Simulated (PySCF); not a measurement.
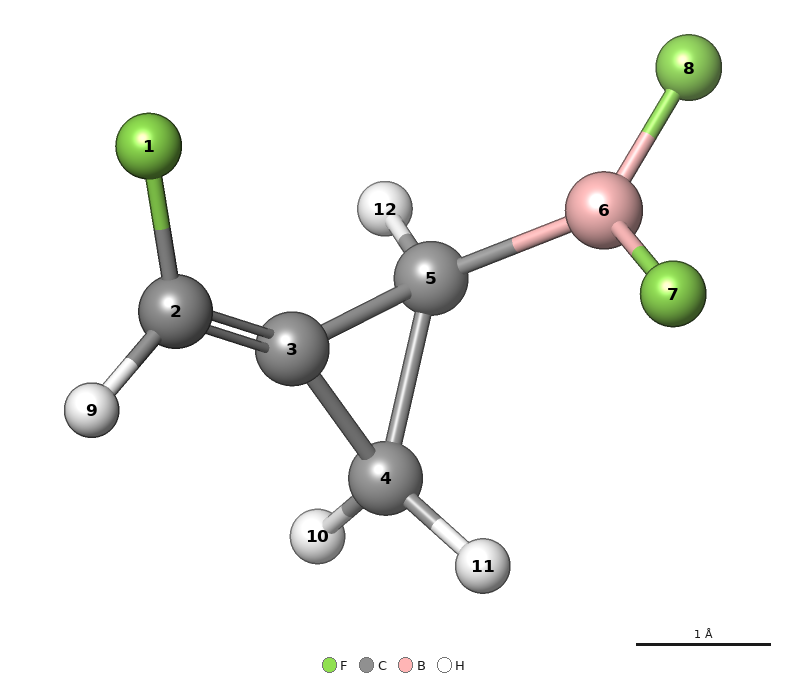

Numbered structure. Computed geometry: PBE0-D3(BJ)/def2-SVP optimisation. No frequency run is at hand to confirm it as a minimum.

### What is the geometry at C2?

C2 has 3 neighbours (F1 at 1.33, C3 at 1.32, H9 at 1.09 Å); the arrangement is trigonal planar.

### How are the neighbours of atom 6 arranged?

B6 has 3 neighbours (C5 at 1.55, F7 at 1.32, F8 at 1.32 Å); the arrangement is trigonal planar.

### What is the dihedral angle F1–C2–C3–C5?

3° in size, that is syn (eclipsed).

The PBE0-D3(BJ)/def2-SVP geometry optimisation behind this (12 atoms in its input) took 2.3 min (wall time) on one thread (processor not recorded).
